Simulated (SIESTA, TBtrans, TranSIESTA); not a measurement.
# Transport through 4 layers of NaF(001) between Nb(100) leads (relaxed at zero bias, lead layers held), part 2 of 4

Which level of theory is enough for the transmission of 4 layers of NaF(001) between Nb(100) leads (relaxed at zero bias, lead layers held)? The current runs along the third cell vector; the first and last atoms are layers of the leads.

SIESTA 5.4.2, TranSIESTA 5.4.2 and TBtrans 5.4.2; PBE, numerical atomic orbitals (DZP), PseudoDojo norm-conserving files converted to PSML; other levels are named step by step (the session's first sound run).

So far. Step 2 (Relaxing the channel): The path lists 16 of the run's 17 geometries; the energy of the last one is missing from the table. From the first geometry to the last the energy changes by -0.262 eV. Step 3 (One principal layer of the lead): SIESTA lists orbital radii in bohr. The longest on the lead's atoms, 7.97 bohr, is 4.22 Å, so two such orbitals overlap up to 8.43 Å; the nearest atoms of layers two apart are 8.63 Å apart.

### 4. Self-consistent junction, 0 V

This step: PBE, numerical atomic orbitals (DZP), PseudoDojo norm-conserving files converted to PSML; open system by non-equilibrium Green functions (TranSIESTA 5.4.2).

System of this step: 4 layers of NaF(001) between Nb(100) leads as built, then relaxed. The cell holds 20 atoms: 12 Nb, 4 F and 4 Na. Its edges and angles: a = 3.320 Å, b = 3.320 Å, c = 30.160 Å, α = 90.0°, β = 90.0°, γ = 90.0°. Regions: left electrode layer, 4 atoms (4 Nb); scattering region, 12 atoms (4 Nb, 4 F and 4 Na); right electrode layer, 4 atoms (4 Nb). The structure's axis is c.

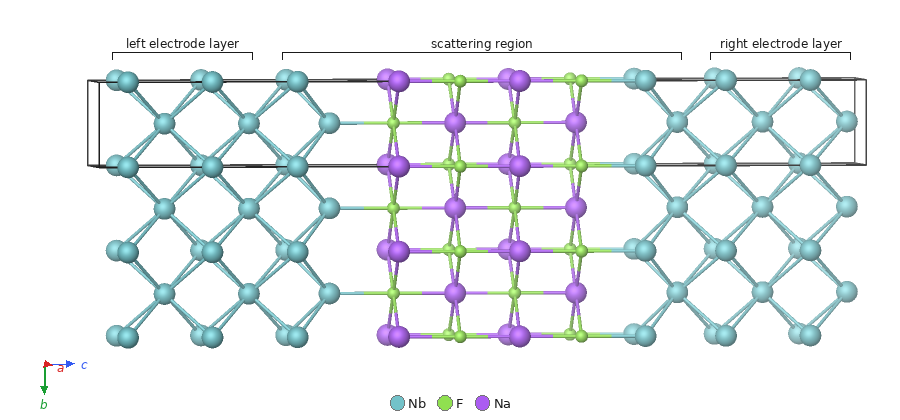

The cell of this step (niobium teal, fluorine green, sodium purple). 1×3×1 cells are drawn. Some periodic images of atoms are drawn too.

Now the junction itself. A periodic cycle gives a start, then the density is found from Green functions with open boundaries, summed on a complex contour that starts below the deepest valence shell.

Contents of DEV.fdf:

```
SystemLabel DEV
NumberOfAtoms 20
NumberOfSpecies 3
%block ChemicalSpeciesLabel
  1 41 Nb
  2 9 F
  3 11 Na
%endblock ChemicalSpeciesLabel
LatticeConstant 1.0 Ang
%block LatticeVectors
  3.320000 0.000000 0.000000
  0.000000 3.320000 0.000000
  0.000000 0.000000 30.160000
%endblock LatticeVectors
AtomicCoordinatesFormat Ang
%block AtomicCoordinatesAndAtomicSpecies
  0.000000 0.000000 0.830000 1
  1.660000 1.660000 2.490000 1
  0.000000 0.000000 4.150000 1
  1.660000 1.660000 5.810000 1
  -0.000000 0.000000 7.500462 1
  1.660000 1.660000 8.975787 1
  1.660000 1.660000 11.490623 2
  0.000000 0.000000 11.488082 3
  0.000000 -0.000000 13.895043 2
  1.660000 1.660000 13.918402 3
  1.660000 1.660000 16.264228 2
  0.000000 -0.000000 16.241447 3
  0.000000 -0.000000 18.668007 2
  1.660000 1.660000 18.671382 3
  0.000000 0.000000 21.184132 1
  1.660000 1.660000 22.659496 1
  0.000000 0.000000 24.350000 1
  1.660000 1.660000 26.010000 1
  0.000000 0.000000 27.670000 1
  1.660000 1.660000 29.330000 1
%endblock AtomicCoordinatesAndAtomicSpecies
XC.Functional GGA
XC.Authors PBE
PAO.BasisSize DZP
PAO.EnergyShift 0.01 Ry
PAO.SplitNorm 0.15
Mesh.Cutoff 300 Ry
ElectronicTemperature 300 K
Spin non-polarized
MaxSCFIterations 200
SCF.MustConverge true
SCF.DM.Tolerance 0.002
SCF.H.Tolerance 0.03 eV
TS.SCF.DM.Tolerance 0.0001
TS.SCF.H.Tolerance 2.205e-04 Ry
SCF.Mixer.Method Pulay
SCF.Mixer.Weight 0.05
SCF.Mixer.History 10
WriteMullikenPop 1
%block kgrid.MonkhorstPack
  8 0 0 0.0
  0 8 0 0.0
  0 0 2 0.0
%endblock kgrid.MonkhorstPack
%block TS.Elecs
  Left
  Right
%endblock TS.Elecs
%block TS.Elec.Left
  HS ELEC.TSHS
  DM-init bulk
  chemical-potential Left
  semi-inf-direction -A3
  electrode-position 1
  bulk true
  Eta 0.0001 eV
  Out-of-core true
  tbt.Out-of-core false
%endblock TS.Elec.Left
%block TS.Elec.Right
  HS ELEC.TSHS
  DM-init bulk
  chemical-potential Right
  semi-inf-direction +A3
  electrode-position end -1
  bulk true
  Eta 0.0001 eV
  Out-of-core true
  tbt.Out-of-core false
%endblock TS.Elec.Right
%block TS.ChemPots
  Left
  Right
%endblock TS.ChemPots
%block TS.ChemPot.Left
  mu V/2
  contour.eq
    begin
      C-Left
      T-Left
    end
%endblock TS.ChemPot.Left
%block TS.Contour.C-Left
  part circle
  from -80.0 eV + V/2 to -10 kT + V/2
  points 40
  method g-legendre
%endblock TS.Contour.C-Left
%block TS.Contour.T-Left
  part tail
  from prev to inf
  points 10
  method g-fermi
%endblock TS.Contour.T-Left
%block TS.ChemPot.Right
  mu -V/2
  contour.eq
    begin
      C-Right
      T-Right
    end
%endblock TS.ChemPot.Right
%block TS.Contour.C-Right
  part circle
  from -80.0 eV - V/2 to -10 kT - V/2
  points 40
  method g-legendre
%endblock TS.Contour.C-Right
%block TS.Contour.T-Right
  part tail
  from prev to inf
  points 10
  method g-fermi
%endblock TS.Contour.T-Right
TS.Elecs.Neglect.Principal true
TS.Contours.Eq.Pole 2.5 eV
%block TS.Contours.nEq
  neq
%endblock TS.Contours.nEq
%block TS.Contour.nEq.neq
  part line
  from -|V|/2 - 5 kT to |V|/2 + 5 kT
  delta 0.02 eV
  method mid-rule
%endblock TS.Contour.nEq.neq
Diag.ParallelOverK true
SaveElectrostaticPotential true
DM.UseSaveDM true
SolutionMethod transiesta
TS.Voltage 0 eV
TS.SCF.dQ.Converge false
TS.Contours.nEq.Eta 0.005 eV
```

Started as:

```
$ OMP_NUM_THREADS=1 mpirun -n 4 siesta DEV.fdf > dzp.scf0.out
```

The program printed:

```text
[set-up: chosen lines alone; mixer, timer, moment and ruler lines and repeats of a warning are left out throughout]
                           *  WELCOME TO SIESTA  *
reinit: Reading from file DEV.fdf
reinit: System Label: DEV
Semicore shell(s) with  8 electrons included in the valence for Nb
Semicore shell(s) with  8 electrons included in the valence for Na
# WARNING: This information might be incomplete!
siesta: System type = bulk
initatomlists: Number of atoms, orbitals, and projectors:     20   316   300
redata: Spin configuration                          = none
redata: Mesh Cutoff                                 =   300.0000 Ry
redata: Max. number of SCF Iter                     =      200
Total number of electrons:   220.000000
siesta: k-grid: Number of k-points = 77
Electrode: Left has very few k-points in the semi-infinite direction, at least 20 is recommended.
ts: Voltage                                         =    0.0000 Volts
ts: Electronic temperature                          =  300.000000 K
ts: Solution method                                 =    BTD
ts:           >> Electrodes <<
ts: >> Left
ts:   Semi-infinite direction for electrode         = negative wrt. E3
ts:   Chemical shift                                =    0.000000 eV
ts:   Electronic temperature                        =  300.000000 K
ts:   Bulk H, S in electrode region                 =    T
ts: >> Right
ts:   Semi-infinite direction for electrode         = positive wrt. E3
ts:   Chemical shift                                =    0.000000 eV
ts:   Electronic temperature                        =  300.000000 K
ts:   Bulk H, S in electrode region                 =    T
ts:            >> Residual contour <<
ts:    Number of poles                              =   16
ts:          >> Equilibrium contour <<
 Left principal cell is perfect!
 Right principal cell is perfect!
Attempting to read DM, EDM from TSDE file... Failed...
Attempting to read DM from file... Failed...
transiesta: Initialization run using siesta
InitMesh: MESH = 36 x 36 x 320 = 414720
InitMesh: Mesh cutoff (required, used) =   300.000   311.128 Ry
[...]
iscf     Eharris(eV)        E_KS(eV)     FreeEng(eV)     dDmax    Ef(eV) dHmax(eV)
   scf:    1   -27864.287743   -27959.978566   -27960.000982  0.521770 -3.018071 55.427818
   scf:    2   -25835.685550   -27333.816017   -27333.849566  0.701668 -4.057105326.271199
   scf:    3   -27992.416313   -27982.245154   -27982.269460  0.618183 -3.208243 10.139678
   scf:    4   -27987.303667   -27984.983066   -27985.006534  0.065735 -3.324779 12.346865
   scf:    5   -27981.500600   -27986.011442   -27986.032696  0.186668 -3.547456 19.339686
[... further lines left out ...]
ts-scf:  198    99796.114859    -2965.915770    -2965.915770281.421030 -4.368869**********
ts-q:   121.200    50.250    -2.630    50.250     2.213  0.303E+01
ts-scf:  199    -5343.378717   -27788.280577   -27788.280577276.088854 -4.368869518.526757
ts-q:   137.420    50.250   -43.057    50.250     1.475 -0.219E+02
ts-scf:  200     5967.800850   -14722.809539   -14722.809539 82.896953 -4.368869**********
SCF_NOT_CONV: SCF did not converge in maximum number of steps (required).
[...]
Stopping Program from Node:    0
```

It took 22 min on 4 MPI ranks of Arm Neoverse V2, shared host; peak memory 1.1 GiB.

No converged result was reached; the numbers in the log don't describe the system.

The cycle did not converge within its cap.

### 5. The junction at zero bias, case periodic cell

This step: PBE, numerical atomic orbitals (DZP), PseudoDojo norm-conserving files converted to PSML; periodic run of the junction (SIESTA 5.4.2).

Changed here: periodic cell. A periodic run needs no contour and no self-energies in its cycle; at zero bias it agrees with the open one where the leads screen well.

DEV.fdf: that of step 4 with these lines changed.

```diff
@@ -47,6 +47,4 @@
 SCF.MustConverge true
-SCF.DM.Tolerance 0.002
-SCF.H.Tolerance 0.03 eV
-TS.SCF.DM.Tolerance 0.0001
-TS.SCF.H.Tolerance 2.205e-04 Ry
+SCF.DM.Tolerance 0.0001
+SCF.H.Tolerance 0.001 eV
 SCF.Mixer.Method Pulay
@@ -144,5 +142,3 @@
 DM.UseSaveDM true
-SolutionMethod transiesta
-TS.Voltage 0 eV
-TS.SCF.dQ.Converge false
-TS.Contours.nEq.Eta 0.005 eV
+SolutionMethod diagon
+TS.HS.Save true
```

Started as:

```
$ OMP_NUM_THREADS=1 mpirun -n 4 siesta DEV.fdf > periodic.scf0.out
```

The program printed:

```text
[...]
initatomlists: Number of atoms, orbitals, and projectors:     20   316   300
siesta: k-grid: Number of k-points = 77
Attempting to read DM from file... Failed...
InitMesh: MESH = 36 x 36 x 320 = 414720
[...]
iscf     Eharris(eV)        E_KS(eV)     FreeEng(eV)     dDmax    Ef(eV) dHmax(eV)
[...]
scf:   24   -27994.432382   -27994.432383   -27994.473476  0.000296 -3.856626  0.003587
   scf:   25   -27994.432384   -27994.432384   -27994.473476  0.000073 -3.856587  0.003395
   scf:   26   -27994.432390   -27994.432387   -27994.473477  0.000078 -3.856459  0.001177
   scf:   27   -27994.432386   -27994.432386   -27994.473477  0.000007 -3.856461  0.000712
[...]
SCF Convergence by DM+H criterion
max |DM_out - DM_in|         :     0.0000068649
max |H_out - H_in|      (eV) :     0.0007122685
SCF cycle converged after 27 iterations
siesta:         Total =  -27994.432386
siesta:         Fermi =      -3.856461
Job completed
```

Elapsed: 1.8 min, on 4 MPI ranks; peak memory 1.1 GiB.

The potential energy less E_F, planar mean oscillates, so the rows of the table below give means over windows of 2 Å about each position, cut where the curve ends. Its first 14 maxima inside the range that stand out by 2 % of the span (Å: eV): 1.7: -6.14, 3.3: -6.10, 5.0: -6.19, 6.7: -5.79, 8.2: -9.32, 10.5: 0.211, 12.7: 0.0655, 15.1: -0.240, 17.4: 0.0675, 19.7: 0.213, 22.0: -9.32, 23.5: -5.79, 25.2: -6.19, 26.9: -6.10. Its first 14 minima: 0.8: -24.0, 2.5: -23.9, 4.1: -24.1, 5.8: -24.1, 7.5: -24.2, 9.0: -24.7, 11.5: -13.6, 13.9: -13.7, 16.2: -13.7, 18.7: -13.6, 21.2: -24.7, 22.6: -24.2, 24.3: -24.1, 26.0: -24.1.

Electrostatic, planar mean. The potential energy less E_F, planar mean by z; means over each step:

```
z (Å)  potential energy less E_F, planar mean (eV)
    0                                        -15.6
    2                                        -14.5
    4                                        -13.1
    6                                        -13.1
    8                                        -17.1
   10                                        -5.76
   12                                        -4.79
   14                                        -5.36
   16                                        -5.32
   18                                        -4.41
   20                                        -4.31
   22                                        -17.9
   24                                        -13.6
   26                                        -12.9
   28                                        -13.6
   30                                        -16.9
```

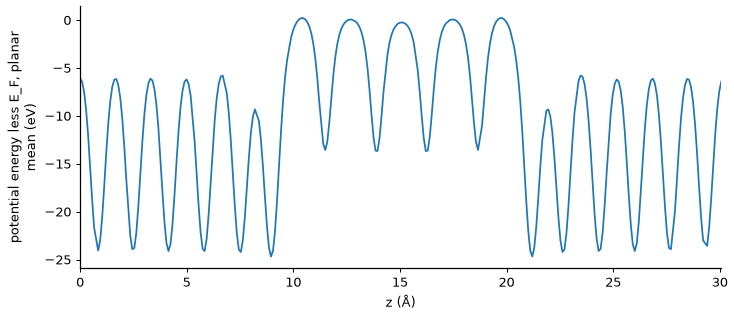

Potential energy less E_F, planar mean against z.

Counted from each run's Fermi level, the end layer's on-site energies lie 0.022 eV from those of the bulk electrode, a small step on average.

### 6. T(E) at 0 V

This step: PBE, numerical atomic orbitals (DZP), PseudoDojo norm-conserving files converted to PSML; Hamiltonian of the periodic cell between leads' self-energies (TBtrans 5.4.2).

With the Hamiltonian fixed, the transmission follows on an energy grid along the real axis; no further self-consistency is needed.

Contents of TBT.fdf:

```
TS.Voltage 0 eV
TBT.HS DEV.TSHS
%block TBT.k
  16 0 0 0.0
  0 16 0 0.0
  0 0 1 0.0
%endblock TBT.k
%block TBT.Contour.line
  from -0.62 eV to 0.62 eV
  delta 0.04 eV
  method mid-rule
%endblock TBT.Contour.line
TBT.T.Bulk true
TBT.DOS.Gf true
TBT.T.Eig 0
TBT.Elecs.Eta 0.0001 eV
%include DEV.fdf
```

Started as:

```
$ OMP_NUM_THREADS=1 mpirun -n 4 tbtrans TBT.fdf > periodic.tbt0.out
```

The program printed:

```text
[set-up: chosen lines alone; mixer, timer, moment and ruler lines and repeats of a warning are left out throughout]
                           *  WELCOME TO TBtrans  *
reinit: Reading from file TBT.fdf
reinit: System Label: DEV
tbt: Number of transport k-points = 130
tbt: Electronic temperature (reference)             =  300.0000 K
tbt: No applied bias
tbt:           >> Electrodes <<
tbt: >> Left
tbt:   Chemical shift                               =    0.000000 eV
tbt:   Electronic temperature                       =  300.000000 K
tbt:   Electrode self-energy imaginary Eta          =  0.1000E-03 eV
tbt: >> Right
tbt:   Chemical shift                               =    0.000000 eV
tbt:   Electronic temperature                       =  300.000000 K
tbt:   Electrode self-energy imaginary Eta          =  0.1000E-03 eV
ts:              >> TBtrans contour <<
 Left principal cell is perfect!
 Right principal cell is perfect!
Region (12): [A]-device
  [ 5 -- 16 ]
  [ 1 -- 4 ]
  [ 17 -- 20 ]
  [ 12 -- 16 ]
Region (3): [TRI] device region
tbt: [memory] sum of electrode and sparse: 8.569 MB
tbt: Estimated file size of DEV.TBT.nc: 4.913 MB
[...]
Currents (ensure entire Fermi function window):
Left -> Right, V [V] / I [A]:  0.00000     V /  0.00000     A
Left -> Right, V [V] / P [W]:  0.00000     V /  0.00000     W
```

Run time: 55 s. Hardware: 4 MPI ranks; peak memory 0.19 GiB.

This step gave:

| Property | Result |
| --- | --- |
| transmission at the Fermi level | 7.87e-4 |
| open channels of the lead | 2.680 |
| conductance | 8.17e-4 G₀ |
| conductance per area | 5.74e11 S/m² |
| thermopower | -68.31 μV/K |

One spin. The transmission by energy, zero at the Fermi level:

```
energy (eV)  transmission
     -0.600        3.1e-4
     -0.480        9.5e-5
     -0.320        1.1e-4
     -0.200       0.00201
     -0.080        3.3e-4
      0.000        7.9e-4
      0.080       0.00126
      0.200        0.0170
      0.320        0.0160
      0.480        0.0244
      0.600        0.0316
```

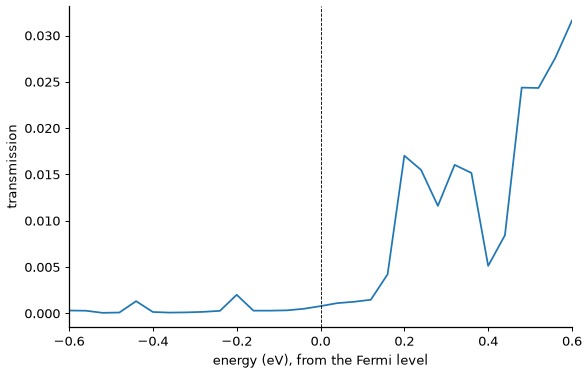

Transmission against energy.

At the mean Fermi level; k in fractions of b1, b2. Transmission by k, the first 40 of 130 rows:

```
     k1      k2    weight         t
-0.4375       0  0.007812   8.03e-6
 -0.375       0  0.007812   5.86e-5
-0.3125       0  0.007812   8.09e-5
  -0.25       0  0.007812   5.69e-5
-0.1875       0  0.007812  0.001824
 -0.125       0  0.007812   0.04022
-0.0625       0  0.007812   3.17e-4
      0       0  0.003906  6.18e-12
    0.5       0  0.003906   3.65e-6
-0.4375  0.0625  0.007812   2.05e-6
 -0.375  0.0625  0.007812   2.73e-4
-0.3125  0.0625  0.007812   6.13e-5
  -0.25  0.0625  0.007812   1.30e-5
-0.1875  0.0625  0.007812   2.25e-4
 -0.125  0.0625  0.007812  0.002772
-0.0625  0.0625  0.007812   3.44e-5
      0  0.0625  0.007812   3.17e-4
 0.0625  0.0625  0.007812   3.44e-5
  0.125  0.0625  0.007812  0.002772
 0.1875  0.0625  0.007812   2.25e-4
   0.25  0.0625  0.007812   1.30e-5
 0.3125  0.0625  0.007812   6.13e-5
  0.375  0.0625  0.007812   2.73e-4
 0.4375  0.0625  0.007812   2.05e-6
    0.5  0.0625  0.007812   1.83e-6
-0.4375   0.125  0.007812   1.06e-6
 -0.375   0.125  0.007812   2.71e-4
-0.3125   0.125  0.007812   1.97e-5
  -0.25   0.125  0.007812   2.72e-6
-0.1875   0.125  0.007812   2.08e-6
 -0.125   0.125  0.007812   3.71e-4
-0.0625   0.125  0.007812  0.002772
      0   0.125  0.007812   0.04022
 0.0625   0.125  0.007812  0.002772
  0.125   0.125  0.007812   3.71e-4
 0.1875   0.125  0.007812   2.08e-6
   0.25   0.125  0.007812   2.72e-6
 0.3125   0.125  0.007812   1.97e-5
  0.375   0.125  0.007812   2.71e-4
 0.4375   0.125  0.007812   1.06e-6
```

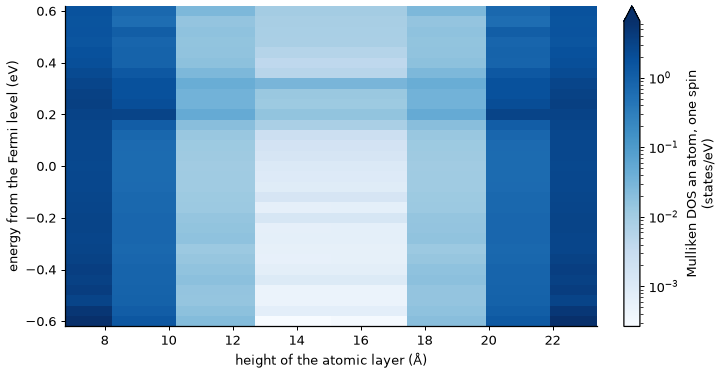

Mulliken DOS an atom, one spin over height of the atomic layer and energy from the Fermi level.

One spin. Table of open channels of the lead by energy, zero at the Fermi level:

```
energy (eV)  open channels of the lead
     -0.600                       1.95
     -0.520                       2.08
     -0.400                       2.67
     -0.320                       2.82
     -0.240                       3.35
     -0.120                       3.00
     -0.040                       2.98
      0.000                       2.68
      0.040                       2.67
      0.120                       2.45
      0.240                       2.09
      0.320                       1.89
      0.400                       1.73
      0.520                       1.60
      0.600                       1.44
```

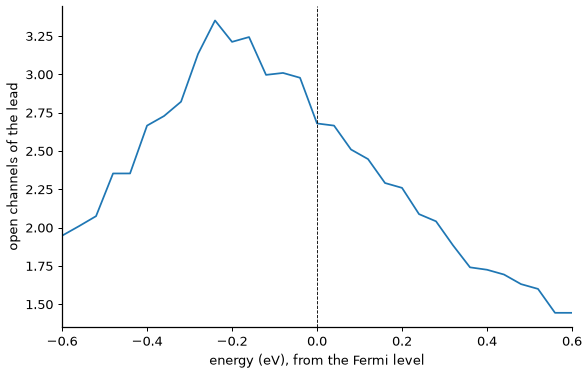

Open channels of the lead, plotted against energy.

One spin; device region. The density of states, device by energy, zero at the Fermi level; read off at these points:

```
energy (eV)  density of states, device (states/eV)
     -0.600                                   17.7
     -0.520                                   7.97
     -0.480                                   9.54
     -0.400                                   9.21
     -0.320                                   7.48
     -0.240                                   7.73
     -0.120                                   7.19
     -0.040                                   6.65
      0.000                                   6.57
      0.040                                   6.67
      0.120                                   7.09
      0.200                                   12.6
      0.240                                   11.5
      0.320                                   9.70
      0.400                                   5.70
      0.520                                   5.58
      0.600                                   5.05
```

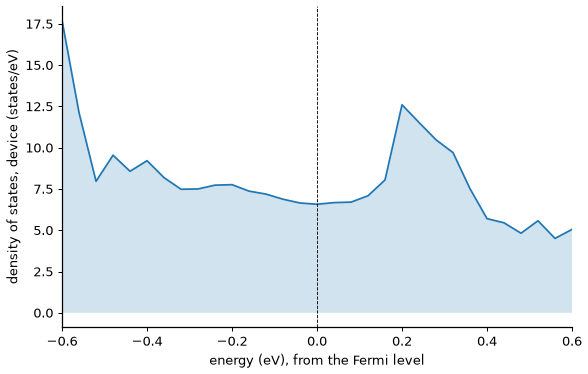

Density of states, device against energy.

The conductance is 8.2e-4 G0. The thermopower is negative, since T(E) rises through the Fermi level. The layers next to the electrodes carry up to 2.9 times the density of states of their neighbours, as a mean over the energy window, which a clean join to the bulk electrodes would not give, so these densities of states aren't the junction's own. In two junctions of this kind that were run again with their own Hamiltonian in the electrode layers, the excess vanished and the conductance moved by 4 and 5 % (one of them with a smaller broadening too); single k-points can move more. By hand: With G0 = 2e²/h = 77.48 µS, G = 8.2e-4 × 77.48 µS = 0.0633 µS, a resistance of 15.8 MΩ a cell. Mott's formula S = −(π²k²T/3e) d ln T/dE has the factor 7.33 µV/K × eV at 300 K; T(−0.05 eV) = 4.58e-4 and T(+0.05 eV) = 0.001147 give a slope of 9.17 per eV and S ≈ -67.2 µV/K, against -68.3 from the full integral. Per area that is a resistance of 1.74 Ω µm². The largest transmission lies at k = (-0.12, 0.00), 0.040.

(Part 2 of 4 ends here.)

[Logs are printed without paths, hosts, clocks, repeated set-up lines and the standing remarks that a program may print on its own settings, such as how far it seeks lower states.]

[Hosts, paths, dates, database ids (printed as entryN), source tags and the programs' standing remarks are cut or masked in the printed files.]

[The hand estimate by Mott's formula is printed only where it lies within 25 % of the full integral.]
